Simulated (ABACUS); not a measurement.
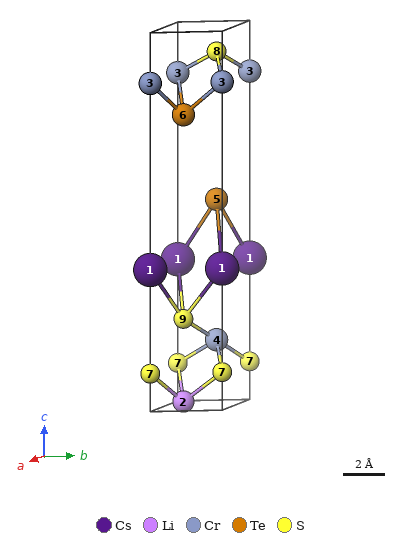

The input geometry (ball-and-stick view of the cell of the calculation, seen slightly off an axis; atoms are numbered from 1 in the order of the input). An atom can appear more than once, as a periodic image.

CsLiCr2Te2S3: band-structure run (part 1 of 2)

System: CsLiCr2Te2S3 (P3m1, 9 atoms in the cell).
Method: Kohn-Sham DFT of a periodic cell, r2SCAN, SG15 ONCV 1.2 PBE, spin-polarised (ABACUS 3.10.1).

The structure was built on a prototype by a generator; it need not be a known phase. It belongs to a series of runs on one base structure; here: bands on the converged density.

**The input**
```
INPUT_PARAMETERS
suffix              CsLiCr2Te2S3
calculation         nscf
basis_type          lcao
pseudo_dir          ./
orbital_dir         ./
symmetry            -1
dft_functional      MGGA_X_R2SCAN+MGGA_C_R2SCAN
ecutwfc             100.0
pseudo_rcut         7
nspin               2
nbands              63
ks_solver           genelpa
smearing_method     fd
smearing_sigma      0.00367493
scf_thr             1e-07
scf_nmax            100
mixing_type         broyden
mixing_beta         0.4
mixing_tau          1
init_chg            file
out_band            1
```

**File STRU**
```
ATOMIC_SPECIES
Cs 132.9055 Cs_ONCV_PBE-1.2.upf
Li 6.9400 Li_ONCV_PBE-1.2.upf
Cr 51.9961 Cr_ONCV_PBE-1.2.upf
Te 127.6000 Te_ONCV_PBE-1.2.upf
S 32.0600 S_ONCV_PBE-1.2.upf

NUMERICAL_ORBITAL
Cs_confined-atom_10au_3s2p2d.orb
Li_confined-atom_8au_3s1p.orb
Cr_confined-atom_7au_3s2p2d1f.orb
Te_confined-atom_8au_2s2p2d.orb
S_confined-atom_7au_2s2p1d.orb

LATTICE_CONSTANT
1.8897261246

LATTICE_VECTORS
3.6035800000 0.0000000000 0.0000000000
-1.8017900000 3.1207900000 0.0000000000
0.0000000000 0.0000000000 19.0665100000

ATOMIC_POSITIONS
Direct

Cs
0.0
1
0.0000000000 0.0000000000 0.3739900000 1 1 1 mag 0

Li
0.0
1
0.6666700000 0.3333300000 0.0160700000 1 1 1 mag 0

Cr
0.0
2
0.0000000000 0.0000000000 0.8663700000 1 1 1 mag 3
0.3333300000 0.6666700000 0.1683300000 1 1 1 mag 3

Te
0.0
2
0.3333300000 0.6666700000 0.5389100000 1 1 1 mag 0
0.6666700000 0.3333300000 0.7727600000 1 1 1 mag 0

S
0.0
3
0.0000000000 0.0000000000 0.1003000000 1 1 1 mag 0
0.3333300000 0.6666700000 0.9292000000 1 1 1 mag 0
0.6666700000 0.3333300000 0.2340800000 1 1 1 mag 0
```

**File KPT**
```
K_POINTS
12
Line
0.00000000 0.00000000 0.00000000 6 // G
0.50000000 0.00000000 0.00000000 6 // M
0.33333333 0.33333333 0.00000000 6 // K
0.00000000 0.00000000 0.00000000 6 // G
0.00000000 0.00000000 0.50000000 6 // A
0.50000000 0.00000000 0.50000000 6 // L
0.33333333 0.33333333 0.50000000 6 // H
0.00000000 0.00000000 0.50000000 1 // A
0.50000000 0.00000000 0.50000000 6 // L
0.50000000 0.00000000 0.00000000 1 // M
0.33333333 0.33333333 0.00000000 6 // K
0.33333333 0.33333333 0.50000000 1 // H
```

Launch command:
```bash
OMP_NUM_THREADS=1 mpirun -np 4 abacus > log
```

**The program's output**
```
ABACUS v3.10.1

               Atomic-orbital Based Ab-initio Computation at UStc

 ------------------------------------------------------------------------------------

 READING GENERAL INFORMATION
                           global_out_dir = OUT.CsLiCr2Te2S3/
                           global_in_card = INPUT
                               pseudo_dir = ./
                              orbital_dir = ./
                                    DSIZE = 4
                                    GSIZE = 1

 READING UNITCELL INFORMATION
                                    ntype = 5
                  lattice constant (Bohr) = 1.88973
              lattice constant (Angstrom) = 1

 READING ATOM TYPE 1
                               atom label = Cs
                      L=0, number of zeta = 3
                      L=1, number of zeta = 2
                      L=2, number of zeta = 2
             number of atom for this type = 1
               magnetization of element 1 = 0

 READING ATOM TYPE 2
                               atom label = Li
                      L=0, number of zeta = 3
                      L=1, number of zeta = 1
             number of atom for this type = 1
               magnetization of element 2 = 0

 READING ATOM TYPE 3
                               atom label = Cr
                      L=0, number of zeta = 3
                      L=1, number of zeta = 2
                      L=2, number of zeta = 2
                      L=3, number of zeta = 1
             number of atom for this type = 2
               magnetization of element 3 = 3

 READING ATOM TYPE 4
                               atom label = Te
                      L=0, number of zeta = 2
                      L=1, number of zeta = 2
                      L=2, number of zeta = 2
             number of atom for this type = 2
               magnetization of element 4 = 0

 READING ATOM TYPE 5
                               atom label = S
                      L=0, number of zeta = 2
                      L=1, number of zeta = 2
                      L=2, number of zeta = 1
             number of atom for this type = 3
               magnetization of element 5 = 0

                        TOTAL ATOM NUMBER = 9
DIRECT COORDINATES
    atom                   x                   y                   z     mag                  vx                  vy                  vz
taud_Cs1            0.0000000000        0.0000000000        0.3739900000  0.0000        0.0000000000        0.0000000000        0.0000000000
taud_Li1            0.6666700000        0.3333300000        0.0160700000  0.0000        0.0000000000        0.0000000000        0.0000000000
taud_Cr1            0.0000000000        0.0000000000        0.8663700000  3.0000        0.0000000000        0.0000000000        0.0000000000
taud_Cr2            0.3333300000        0.6666700000        0.1683300000  3.0000        0.0000000000        0.0000000000        0.0000000000
taud_Te1            0.3333300000        0.6666700000        0.5389100000  0.0000        0.0000000000        0.0000000000        0.0000000000
taud_Te2            0.6666700000        0.3333300000        0.7727600000  0.0000        0.0000000000        0.0000000000        0.0000000000
taud_S1            0.0000000000        0.0000000000        0.1003000000  0.0000        0.0000000000        0.0000000000        0.0000000000
taud_S2            0.3333300000        0.6666700000        0.9292000000  0.0000        0.0000000000        0.0000000000        0.0000000000
taud_S3            0.6666700000        0.3333300000        0.2340800000  0.0000        0.0000000000        0.0000000000        0.0000000000

                          Volume (Bohr^3) = 1446.99
                             Volume (A^3) = 214.422

 Lattice vectors: (Cartesian coordinate: in unit of a_0)
             +3.60358                  +0                  +0
             -1.80179            +3.12079                  +0
                   +0                  +0            +19.0665
 Reciprocal vectors: (Cartesian coordinate: in unit of 2 pi/a_0)
            +0.277502           +0.160216                  -0
                   -0           +0.320432                  -0
                   +0                  -0           +0.052448
 The esolver type has been set to : ksdft_lcao

                PAO radial cut off (Bohr) = 7

 Read in pseudopotential file is Cs_ONCV_PBE-1.2.upf
                     pseudopotential type = NC
          exchange-correlation functional = PBE
                 nonlocal core correction = 0
                        valence electrons = 9
                                     lmax = 2
                           number of zeta = 0
                     number of projectors = 6
                           L of projector = 0
                           L of projector = 0
                           L of projector = 1
                           L of projector = 1
                           L of projector = 2
                           L of projector = 2
 XC functional updated to : MGGA_X_R2SCAN+MGGA_C_R2SCAN
          exchange-correlation functional = MGGA_X_R2SCAN+MGGA_C_R2SCAN
                PAO radial cut off (Bohr) = 7

 Read in pseudopotential file is Li_ONCV_PBE-1.2.upf
                     pseudopotential type = NC
          exchange-correlation functional = PBE
                 nonlocal core correction = 0
                        valence electrons = 3
                                     lmax = 1
                           number of zeta = 0
                     number of projectors = 4
                           L of projector = 0
                           L of projector = 0
                           L of projector = 1
                           L of projector = 1
 XC functional updated to : MGGA_X_R2SCAN+MGGA_C_R2SCAN
          exchange-correlation functional = MGGA_X_R2SCAN+MGGA_C_R2SCAN
                PAO radial cut off (Bohr) = 7

 Read in pseudopotential file is Cr_ONCV_PBE-1.2.upf
                     pseudopotential type = NC
          exchange-correlation functional = PBE
                 nonlocal core correction = 0
                        valence electrons = 14
                                     lmax = 2
                           number of zeta = 0
                     number of projectors = 6
                           L of projector = 0
                           L of projector = 0
                           L of projector = 1
                           L of projector = 1
                           L of projector = 2
                           L of projector = 2
 XC functional updated to : MGGA_X_R2SCAN+MGGA_C_R2SCAN
          exchange-correlation functional = MGGA_X_R2SCAN+MGGA_C_R2SCAN
                PAO radial cut off (Bohr) = 7

 Read in pseudopotential file is Te_ONCV_PBE-1.2.upf
                     pseudopotential type = NC
          exchange-correlation functional = PBE
                 nonlocal core correction = 0
                        valence electrons = 16
                                     lmax = 2
                           number of zeta = 0
                     number of projectors = 6
                           L of projector = 0
                           L of projector = 0
                           L of projector = 1
                           L of projector = 1
                           L of projector = 2
                           L of projector = 2
 XC functional updated to : MGGA_X_R2SCAN+MGGA_C_R2SCAN
          exchange-correlation functional = MGGA_X_R2SCAN+MGGA_C_R2SCAN
                PAO radial cut off (Bohr) = 7

 Read in pseudopotential file is S_ONCV_PBE-1.2.upf
                     pseudopotential type = NC
          exchange-correlation functional = PBE
                 nonlocal core correction = 0
                        valence electrons = 6
                                     lmax = 1
                           number of zeta = 0
                     number of projectors = 4
                           L of projector = 0
                           L of projector = 0
                           L of projector = 1
                           L of projector = 1
 XC functional updated to : MGGA_X_R2SCAN+MGGA_C_R2SCAN
          exchange-correlation functional = MGGA_X_R2SCAN+MGGA_C_R2SCAN
     initial pseudo atomic orbital number = 0
 The readin total magnetization is 6

 SETUP THE ELECTRONS NUMBER
            electron number of element Cs = 9
      total electron number of element Cs = 9
            electron number of element Li = 3
      total electron number of element Li = 3
            electron number of element Cr = 14
      total electron number of element Cr = 28
            electron number of element Te = 16
      total electron number of element Te = 32
             electron number of element S = 6
       total electron number of element S = 18
            AUTOSET number of electrons:  = 90
                           occupied bands = 45
                                   NLOCAL = 152
                                   NBANDS = 63
                                   NBANDS = 63
                                   NLOCAL = 152

%%%%%%%%%%%%%%%%%%%%%%%%%%%%%%%%%%%%%%%%%%%%%%%%%%%%%%%%%%%%%%%%%%%%%%%%%%%%%%%%%%%%%%%%%%%%%%%%%%%%%%%%%%
 Warning: the number of valence electrons in pseudopotential > 1 for Cs: [Xe] 6s1
 Warning: the number of valence electrons in pseudopotential > 1 for Li: [He] 2s1
 Warning: the number of valence electrons in pseudopotential > 6 for Cr: [Ar] 3d5 4s1
 Warning: the number of valence electrons in pseudopotential > 6 for Te: [Kr] 4d10 5s2 5p4
 Pseudopotentials with additional electrons can yield (more) accurate outcomes, but may be less efficient.
 If you're confident that your chosen pseudopotential is appropriate, you can safely ignore this warning.
%%%%%%%%%%%%%%%%%%%%%%%%%%%%%%%%%%%%%%%%%%%%%%%%%%%%%%%%%%%%%%%%%%%%%%%%%%%%%%%%%%%%%%%%%%%%%%%%%%%%%%%%%%

 SETUP THE PLANE WAVE BASIS
 energy cutoff for charge/potential (unit:Ry) = 400
            fft grid for charge/potential = [ 45, 45, 240 ]
                        fft grid division = [ 5, 5, 4 ]
        big fft grid for charge/potential = [ 9, 9, 60 ]
                                     nbxx = 1215
                                     nrxx = 121500

 SETUP PLANE WAVES FOR CHARGE/POTENTIAL
                    number of plane waves = 195757
                         number of sticks = 1285

 PARALLEL PW FOR CHARGE/POTENTIAL
     PROC   COLUMNS(POT)             PW
        1            321          48937
        2            321          48941
        3            322          48944
        4            321          48935
 --------------- sum -------------------
        4           1285         195757
                            number of |g| = 18372
                                  max |g| = 36.18
                                  min |g| = 0

----------- Double Check Mixing Parameters Begin ------------
mixing_type: broyden
mixing_beta: 0.4
mixing_gg0: 1
mixing_gg0_min: 0.1
mixing_beta_mag: 1.6
mixing_gg0_mag: 0
mixing_ndim: 8
----------- Double Check Mixing Parameters End ------------

 SETUP K-POINTS
                                    nspin = 2
                                   nkstot = 57
K-POINTS DIRECT COORDINATES
 KPOINTS    DIRECT_X    DIRECT_Y    DIRECT_Z  WEIGHT
       1  0.00000000  0.00000000  0.00000000  1.0000
       2  0.08333333  0.00000000  0.00000000  1.0000
       3  0.16666667  0.00000000  0.00000000  1.0000
       4  0.25000000  0.00000000  0.00000000  1.0000
       5  0.33333333  0.00000000  0.00000000  1.0000
       6  0.41666667  0.00000000  0.00000000  1.0000
       7  0.50000000  0.00000000  0.00000000  1.0000
       8  0.47222222  0.05555555  0.00000000  1.0000
       9  0.44444444  0.11111111  0.00000000  1.0000
      10  0.41666666  0.16666666  0.00000000  1.0000
      11  0.38888889  0.22222222  0.00000000  1.0000
      12  0.36111111  0.27777778  0.00000000  1.0000
      13  0.33333333  0.33333333  0.00000000  1.0000
      14  0.27777778  0.27777778  0.00000000  1.0000
      15  0.22222222  0.22222222  0.00000000  1.0000
      16  0.16666666  0.16666666  0.00000000  1.0000
      17  0.11111111  0.11111111  0.00000000  1.0000
      18  0.05555555  0.05555555  0.00000000  1.0000
      19  0.00000000  0.00000000  0.00000000  1.0000
      20  0.00000000  0.00000000  0.08333333  1.0000
      21  0.00000000  0.00000000  0.16666667  1.0000
      22  0.00000000  0.00000000  0.25000000  1.0000
      23  0.00000000  0.00000000  0.33333333  1.0000
      24  0.00000000  0.00000000  0.41666667  1.0000
      25  0.00000000  0.00000000  0.50000000  1.0000
      26  0.08333333  0.00000000  0.50000000  1.0000
      27  0.16666667  0.00000000  0.50000000  1.0000
      28  0.25000000  0.00000000  0.50000000  1.0000
      29  0.33333333  0.00000000  0.50000000  1.0000
      30  0.41666667  0.00000000  0.50000000  1.0000
[... 27 further k points ...]

           k-point number in this process = 57
       minimum distributed K point number = 57
                             nks(nspin=2) = 114
                          nkstot(nspin=2) = 114

[... K-POINTS CARTESIAN COORDINATES: 114 rows ...]

[... K-POINTS DIRECT COORDINATES: 114 rows ...]

 SETUP PLANE WAVES FOR WAVE FUNCTIONS
     energy cutoff for wavefunc (unit:Ry) = 100
              fft grid for wave functions = [ 45, 45, 240 ]
                    number of plane waves = 29293
                         number of sticks = 361

 PARALLEL PW FOR WAVE FUNCTIONS
     PROC   COLUMNS(POT)             PW
        1             90           7324
        2             90           7322
        3             91           7333
        4             90           7314
 --------------- sum -------------------
        4            361          29293

 SET NONLOCAL PSEUDOPOTENTIAL PROJECTORS
 SET NONLOCAL PSEUDOPOTENTIAL PROJECTORS
 SET NONLOCAL PSEUDOPOTENTIAL PROJECTORS
 SET NONLOCAL PSEUDOPOTENTIAL PROJECTORS
 SET NONLOCAL PSEUDOPOTENTIAL PROJECTORS
 max number of nonlocal projetors among all species is 6

 -------------------------------------------
 NONSELF-CONSISTENT
 -------------------------------------------

 SETUP SEARCHING RADIUS FOR PROGRAM TO SEARCH ADJACENT ATOMS
                  longest orb rcut (Bohr) = 10
   longest nonlocal projector rcut (Bohr) = 3.2
                     search radius (Bohr) = 26.4
              searching radius is (Bohr)) = 26.4
         searching radius unit is (Bohr)) = 1.89
                         PeriodicBoundary = 1
                        Radius(unit:lat0) = 14
                                   glayer = [ 6, 6, 2 ]
                             glayer_minus = [ 5, 5, 1 ]

Find the coordinate range of the input atom(unit:lat0).
                                  min_tau = [ -27, -15.6, -18.8 ]
                                  max_tau = [ 28.8, 17.7, 36.8 ]
                                BoxNumber = [ 11, 11, 3 ]
```

Time and hardware: the ABACUS run behind this (9 atoms in its input, one SCF iteration) took 7.8 s of wall time on 4 MPI ranks of Intel Xeon 6975P-C (Granite Rapids). The host was shared, so the time is rough.
